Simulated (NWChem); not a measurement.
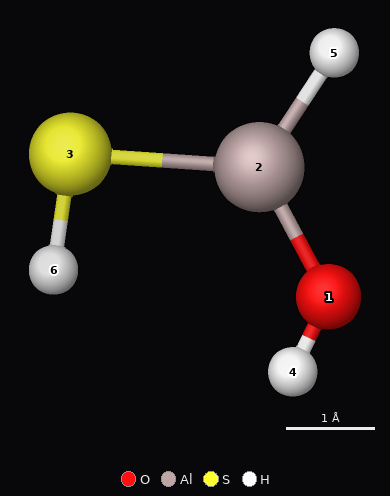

**Figure 1.** The input geometry (ball-and-stick view, seen at a tilt; atoms are numbered from 1 in the order of the input). Sticks mark near contacts. Bond lengths as drawn: Al–H 1.57 Å, Al–O 1.69 Å, Al–S 2.19 Å, H–O 0.95 Å and H–S 1.34 Å.

Run report: AlH₃SO, single-point calculation

The run: single-point calculation of AlH₃SO, SMILES [OH][AlH][SH]. Method and program: B3LYP/SBKJC-VDZ, RKS, core potentials SBKJC-VDZ (NWChem 7.3.0).

The geometry comes from this level: PBE0-D4/def2-TZVP.

**Input**
```
start alh3os
title "AlH3OS B3LYP"
memory stack 880 mb heap 220 mb global 1100 mb
charge 0

geometry units atomic noautosym nocenter noautoz
  O   -2.09551730  -1.00363354  -1.67240762
  Al   0.50474585   0.73850497  -1.04123909
  S    2.32096163   0.72886737   2.66867123
  H   -2.95628755  -2.08965915  -0.51721804
  H    1.64160508   2.41204643  -3.20894393
  H    0.66404976  -0.90706854   3.68364313
end

basis spherical bse
  * library SBKJC-VDZ
end

ecp bse
  O library SBKJC-VDZ
  Al library SBKJC-VDZ
  S library SBKJC-VDZ
end

dft
  xc b3lyp
  grid fine
  convergence energy 1e-08
  maxiter 100
  mulliken
  print low
end

task dft energy
```

Run as:
```bash
nwchem alh3os.nw > alh3os.out
```

**The program's output**
```
Northwest Computational Chemistry Package (NWChem) 7.3.0
             --------------------------------------------------------

           Job information
           ---------------

    nwchem branch   = 7.3.0
    use scalapack   = T
    input           = alh3os.nw
    prefix          = alh3os.
    data base       = ./alh3os.db
    status          = startup
    nproc           =        1

           Memory information
           ------------------

    heap     =     28835834 doubles =      220.0 Mbytes
    stack    =    115343359 doubles =      880.0 Mbytes
    global   =    144179200 doubles =     1100.0 Mbytes (distinct from heap & stack)
    total    =    288358393 doubles =     2200.0 Mbytes
    verify   = yes
    hardfail = no

           Directory information
           ---------------------

  0 permanent = .
  0 scratch   = .

                                NWChem Input Module
                                -------------------

                                   AlH3OS B3LYP
                                   ------------

                             Geometry "geometry" -> ""
                             -------------------------

 Output coordinates in a.u. (scale by  1.000000000 to convert to a.u.)

  No.       Tag          Charge          X              Y              Z
 ---- ---------------- ---------- -------------- -------------- --------------
    1 O                    8.0000    -2.09551730    -1.00363354    -1.67240762
    2 Al                  13.0000     0.50474585     0.73850497    -1.04123909
    3 S                   16.0000     2.32096163     0.72886737     2.66867123
    4 H                    1.0000    -2.95628755    -2.08965915    -0.51721804
    5 H                    1.0000     1.64160508     2.41204643    -3.20894393
    6 H                    1.0000     0.66404976    -0.90706854     3.68364313

      Atomic Mass
      -----------

      O                 15.994910
      Al                26.981540
      S                 31.972070
      H                  1.007825

 Effective nuclear repulsion energy (a.u.)     131.6863779887

            Nuclear Dipole moment (a.u.)
            ----------------------------
        X                 Y               Z
 ---------------- ---------------- ----------------
    26.2823110200    12.6486929500    15.7408517100

            XYZ format geometry
            -------------------
     6
 geometry
 O                    -1.10890008    -0.53110004    -0.88500006
 Al                    0.26710002     0.39080003    -0.55100004
 S                     1.22820009     0.38570003     1.41220010
 H                    -1.56440011    -1.10580008    -0.27370002
 H                     0.86870006     1.27640009    -1.69810012
 H                     0.35140003    -0.48000003     1.94930014

 ==============================================================================
                                internuclear distances
 ------------------------------------------------------------------------------
       center one      |      center two      | atomic units |       a.u.
 ------------------------------------------------------------------------------
    2 Al               |   1 O                |     3.19293  |     3.19293
    3 S                |   2 Al               |     4.13064  |     4.13064
    4 H                |   1 O                |     1.80412  |     1.80412
    5 H                |   2 Al               |     2.96515  |     2.96515
    6 H                |   3 S                |     2.54004  |     2.54004
 ------------------------------------------------------------------------------
                         number of included internuclear distances:          5
 ==============================================================================

 ==============================================================================
                                 internuclear angles
 ------------------------------------------------------------------------------
        center 1       |       center 2       |       center 3       |  degrees
 ------------------------------------------------------------------------------
    2 Al               |   1 O                |   4 H                |   126.19
    1 O                |   2 Al               |   3 S                |   122.30
    1 O                |   2 Al               |   5 H                |   118.40
    3 S                |   2 Al               |   5 H                |   119.30
    2 Al               |   3 S                |   6 H                |    94.22
 ------------------------------------------------------------------------------
                            number of included internuclear angles:          5
 ==============================================================================

 Summary of "ao basis" -> "" (spherical)
 ------------------------------------------------------------------------------
       Tag                 Description            Shells   Functions and Types
 ---------------- ------------------------------  ------  ---------------------
 *                         SBKJC-VDZ                  on all atoms

                 ECP       "ecp basis" -> "" (cartesian)
                -----
  [basis functions not shown]

                                 NWChem DFT Module
                                 -----------------

                                   AlH3OS B3LYP

                      Basis "ao basis" -> "ao basis" (spherical)
                      -----
  [basis functions not shown]

 Summary of "ao basis" -> "ao basis" (spherical)
 ------------------------------------------------------------------------------
       Tag                 Description            Shells   Functions and Types
 ---------------- ------------------------------  ------  ---------------------
 O                         SBKJC-VDZ                 4        8   2s2p
 Al                        SBKJC-VDZ                 4        8   2s2p
 S                         SBKJC-VDZ                 4        8   2s2p
 H                         SBKJC-VDZ                 2        2   2s

  Caching 1-el integrals
   Time after variat. SCF:      0.1

     ---------------------------------------------
      Total Density - Mulliken Population Analysis
     ---------------------------------------------

    Atom       Charge   Shell Charges
 -----------   ------   -------------------------------------------------------
    1 O    6     7.13   1.41  4.02  0.38  1.33
    2 Al   3     1.95   0.93  0.78  0.16  0.07
    3 S    6     6.54   1.54  3.64  0.27  1.09
    4 H    1     0.48   0.33  0.15
    5 H    1     1.13   0.39  0.74
    6 H    1     0.77   0.33  0.45
   Time prior to 1st pass:      0.1

           Memory utilization after 1st SCF pass:
           Heap Space remaining (MW):        0.00                  88
          Stack Space remaining (MW):      115.34           115343020

   convergence    iter        energy       DeltaE   RMS-Dens  Diis-err    time
 ---------------- ----- ----------------- --------- --------- ---------  ------
 d= 0,ls=0.0,diis     1    -29.8657590952 -5.79D+01  4.36D-02  5.15D-01     0.5
 d= 0,ls=0.0,diis     2    -29.7606977588  1.05D-01  2.51D-02  1.64D+00     0.7
 d= 0,ls=0.0,diis     3    -29.9429903134 -1.82D-01  6.40D-03  1.74D-02     0.9
 d= 0,ls=0.0,diis     4    -29.9454066479 -2.42D-03  2.16D-03  3.52D-03     1.2
 d= 0,ls=0.0,diis     5    -29.9461375588 -7.31D-04  2.54D-04  2.16D-05     1.5
  Resetting Diis
 d= 0,ls=0.0,diis     6    -29.9461421920 -4.63D-06  5.11D-05  7.65D-07     1.7
 d= 0,ls=0.0,diis     7    -29.9461424008 -2.09D-07  7.96D-06  7.92D-09     2.0
 d= 0,ls=0.0,diis     8    -29.9461424019 -1.14D-09  2.79D-06  6.53D-09     2.2

         Total DFT energy =      -29.946142401914
      One electron energy =     -102.645056636982
           Coulomb energy =       52.305339561112
    Exchange-Corr. energy =       -7.605110572422
 Nuclear repulsion energy =       27.998685246378

 Numeric. integr. density =       18.000000121931

     Total iterative time =      2.2s

     ---------------------------------------------
      Total Density - Mulliken Population Analysis
     ---------------------------------------------

    Atom       Charge   Shell Charges
 -----------   ------   -------------------------------------------------------
    1 O    6     6.79   1.39  3.65  0.42  1.33
    2 Al   3     2.28   0.93  1.20  0.07  0.08
    3 S    6     6.22   1.58  3.44  0.29  0.91
    4 H    1     0.63   0.44  0.20
    5 H    1     1.11   0.42  0.69
    6 H    1     0.97   0.43  0.53

     -------------------------------------------
      Total Density - Lowdin Population Analysis
     -------------------------------------------

    Atom       Charge   Shell Charges
 -----------   ------   -------------------------------------------------------
    1 O    6     6.75   1.14  3.41  0.51  1.70
    2 Al   3     2.29   0.59  1.11  0.24  0.36
    3 S    6     6.30   1.22  3.09  0.49  1.49
    4 H    1     0.67   0.42  0.25
    5 H    1     1.08   0.43  0.66
    6 H    1     0.90   0.44  0.46

 Task  times  cpu:        2.2s     wall:        2.2s
 Total times  cpu:        2.3s     wall:        2.3s
```

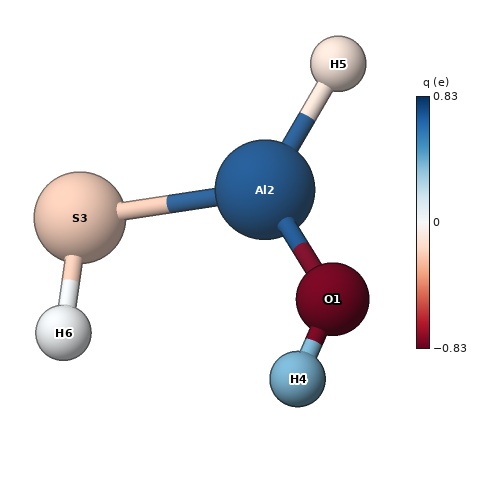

**Figure 2.** Mulliken charges, as the colour of each atom (ball-and-stick view, seen at a tilt; atoms are numbered from 1 in the order of the input). By element: O −0.79, Al +0.72, S −0.22 and H −0.11 to +0.37 e.

**Key numbers**

```json
{"quantity": "outcome", "value": "converged"}
{"quantity": "total energy", "value": "−29.946142 hartree"}
{"quantity": "hardware", "value": "1 thread of AMD EPYC (Zen 3), 16 GiB of memory available, shared host"}
{"quantity": "wall time", "value": "2.9 s"}
{"quantity": "peak memory", "value": "0.11 GiB"}
```
